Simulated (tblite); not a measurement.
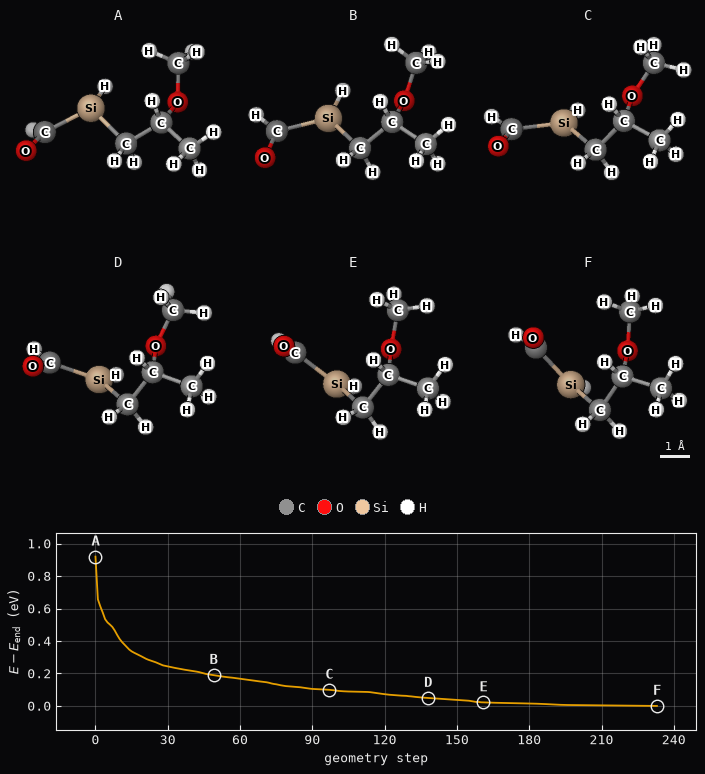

Frames of a relaxation of C₅H₁₁O₂Si (multiplicity 2), marked on the history of the run. Style: ball-and-stick. Shown at a tilt.

These are results of GFN2-xTB geometry optimisation, gas phase in tblite 0.8.0, not measurements. 

Q: Describe the path.

A: An O atom moves most after the best rigid fit: 2.51 Å. Largest moves by element: O 2.51 Å, H 2.17 Å, Si 1.35 Å, C 1.33 Å. Some distances before and after: O–Si 3.023 → 2.442 Å, C–O 1.371 → 1.432 Å, C–Si 1.843 → 1.901 Å, C–O 1.358 → 1.405 Å. Bond angles that change, for instance: C–Si–H 109.3° → 121.6°, O–C–C 111.3° → 103.6°, C–C–Si 108.9° → 101.4°. Among other motions, groups turn about C–O by about 35°, C–C by about 30°. After 233 geometry steps the energy has fallen by 0.920 eV. From step 0 to 49: an H atom moves most (0.75 Å), energy −0.729 eV. From step 49 to 97: H atoms move most (0.87 Å), energy −0.091 eV. From step 97 to 138: an O atom moves most (0.94 Å), energy −0.050 eV. From step 138 to 161: an O atom moves most (0.86 Å), energy −0.027 eV. From step 161 to 233: an O atom moves most (0.60 Å), energy −0.022 eV.

```json
{"step": "0", "E − E(0), eV": "0.0000"}
{"step": "1", "E − E(0), eV": "-0.2630"}
{"step": "2", "E − E(0), eV": "-0.3062"}
{"step": "3", "E − E(0), eV": "-0.3437"}
{"step": "4", "E − E(0), eV": "-0.3853"}
{"step": "5", "E − E(0), eV": "-0.4054"}
{"step": "6", "E − E(0), eV": "-0.4184"}
{"step": "7", "E − E(0), eV": "-0.4329"}
{"step": "8", "E − E(0), eV": "-0.4552"}
{"step": "9", "E − E(0), eV": "-0.4822"}
{"step": "10", "E − E(0), eV": "-0.5067"}
{"step": "22", "E − E(0), eV": "-0.6356"}
{"step": "33", "E − E(0), eV": "-0.6855"}
{"step": "45", "E − E(0), eV": "-0.7196"}
{"step": "57", "E − E(0), eV": "-0.7460"}
{"step": "69", "E − E(0), eV": "-0.7701"}
{"step": "80", "E − E(0), eV": "-0.7983"}
{"step": "92", "E − E(0), eV": "-0.8165"}
{"step": "104", "E − E(0), eV": "-0.8302"}
{"step": "116", "E − E(0), eV": "-0.8397"}
{"step": "127", "E − E(0), eV": "-0.8563"}
{"step": "139", "E − E(0), eV": "-0.8713"}
{"step": "151", "E − E(0), eV": "-0.8829"}
{"step": "163", "E − E(0), eV": "-0.8993"}
{"step": "174", "E − E(0), eV": "-0.9028"}
{"step": "186", "E − E(0), eV": "-0.9075"}
{"step": "198", "E − E(0), eV": "-0.9142"}
{"step": "210", "E − E(0), eV": "-0.9165"}
{"step": "221", "E − E(0), eV": "-0.9179"}
{"step": "233", "E − E(0), eV": "-0.9197"}
```

The GFN2-xTB geometry optimisation behind this (19 atoms in its input) took 1.6 s (wall time) on one thread of Arm Neoverse V2, with a peak memory of 0.18 GiB. The host was shared, so the time is rough.
